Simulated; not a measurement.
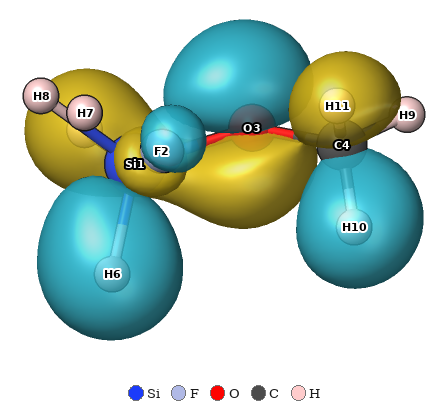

*CH6OSi···F···H. The HOMO at ±0.1 Å⁻³ᐟ² (yellow and cyan are the two phases), seen from one side.*

A transition-state structure; geometry: PBE0-D4/def2-TZVP.

These are results of RKS PBE0-D4/def2-TZVPP, not measurements.

The calculation's input:

```
crystal:
  periodic: [false, false, false]
  atoms:
    - {symbol: Si, position_ang: [-0.630364, 0.889062, 0.136992]}
    - {symbol: F, position_ang: [1.339616, 0.789776, 0.392362]}
    - {symbol: O, position_ang: [-0.645421, -0.605917, -0.496722]}
    - {symbol: C, position_ang: [0.205351, -1.689481, -0.186032]}
    - {symbol: H, position_ang: [-1.837884, 1.436338, -0.533183]}
    - {symbol: H, position_ang: [-0.772175, 1.073674, 1.595125]}
    - {symbol: H, position_ang: [0.921378, 1.782060, -0.114755]}
    - {symbol: H, position_ang: [0.154792, 2.274351, -0.464084]}
    - {symbol: H, position_ang: [-0.143390, -2.554352, -0.752066]}
    - {symbol: H, position_ang: [0.169792, -1.928199, 0.881269]}
    - {symbol: H, position_ang: [1.238205, -1.467311, -0.458906]}
basis:
  gaussian: {orbitals: def2-TZVPP}
hamiltonian: {xc: pbe0, dispersion: d4}
output: {orbitals: {seedname: orbitals}}
```

Launched as:

```sh
dft run in.yaml --threads 4 --pin off --events-out ev --progress --plain --max-ram 9574MiB
```

> Where does this orbital lie, and at what energy?

Its weight (Hirshfeld) is mainly on O3 (about 40 %), Si1 (about 15 %), C4 (about 10 %), H6 (about 10 %), H10 (about 5 %) and H5 (about 5 %). Its energy is −8.65 eV.

Cost: the PBE0-D4/def2-TZVPP run behind this (11 atoms in its input) took 2 s of wall time on 4 threads of Arm Neoverse V1. The host was shared with other jobs. The program was a development build.
